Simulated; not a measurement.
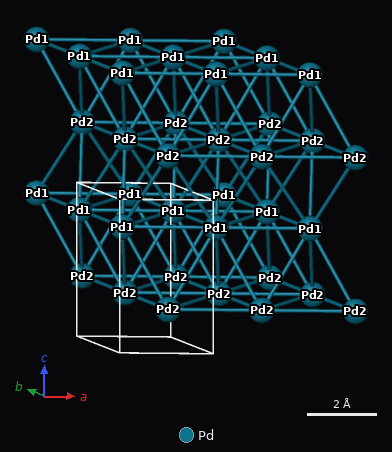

This is the input geometry for a relaxation of crystalline Pd (built on the hcp type). Style: ball-and-stick. Shown: the cell of the calculation, repeated 3 × 3 × 2 with one cell outlined, slightly off an axis.

Case: volume 14.993 Å^3/atom.

Theory: DFT HSE06, scalar-relativistic, plane waves, PAW.

Input
```yaml
crystal:
  lattice:
    - [2.7467767078, 0.0, 0.0]
    - [-1.3733883539, 2.3787784075, 0.0]
    - [0.0, 0.0, 4.5892092189]
  atoms:
    - { symbol: Pd, position: [0.3333333333, 0.6666666667, 0.75] }
    - { symbol: Pd, position: [0.6666666667, 0.3333333333, 0.25] }
basis:
  ecutwfc: 420
  ecutrho_ratio: 4
kpoints:
  mp_grid: { grid: [8, 8, 6] }
hamiltonian:
  xc: hse06
scf:
  occupations: { method: gaussian, width: 0.05 }
output:
  forces: true
  stress: true
  eigenvalues: true
relax:
  f_tol: 0.01
  max_steps: 40
  cell: { stress_tol: 0.1, fix: [volume] }
```

What does the optimiser find from here?

The energy falls by 5.6 meV per cell of the calculation in 2 accepted moves (3 points after the start). All forces vanish by symmetry, so only the cell relaxes. The pressure goes from 0.36 to 0.54 GPa. At 1 point the geometry stayed and the basis and grid were re-selected for the new cell (energy shift of 0.1 meV per cell of the calculation at most each time). The atoms keep their places relative to the cell (all moves are under 0.005 Å). The drawn cell changes at constant volume: a = b 2.747 → 2.727 Å (−0.7 %), c 4.589 → 4.657 Å (+1.5 %). Among the contacts that change: Pd1–Pd2 2.789 → 2.811 Å, Pd1–Pd1 2.747 → 2.727 Å. The space group stays P6_3/mmc (No. 194).

History of the run:

```tsv
step	E − E(0), meV/atom	pressure, GPa	note
0	0.00	0.36	
1	-2.84	0.53	
2	-2.85	0.55	
3	-2.81	0.54	same geometry, new basis
```

The structure at the end:

```xyz
2
Lattice="2.7266 0.0000 0.0000 -1.3633 2.3613 0.0000 0.0000 0.0000 4.6575" Properties=species:S:1:pos:R:3 pbc="T T T"
Pd    0.0000    1.5742    3.4931
Pd    1.3633    0.7871    1.1644
```

After the run, drawn alike:

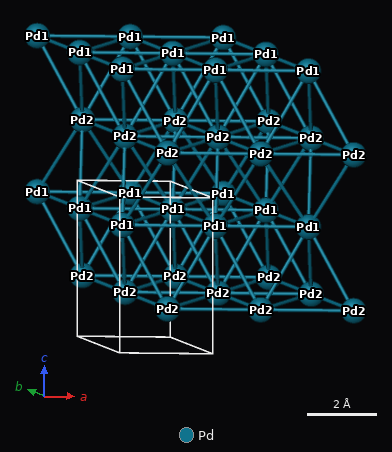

Timing: the HSE06 fixed-volume relaxation behind this (2 atoms in its input) took 35 s on 4 threads (processor not recorded). The program was a development build.
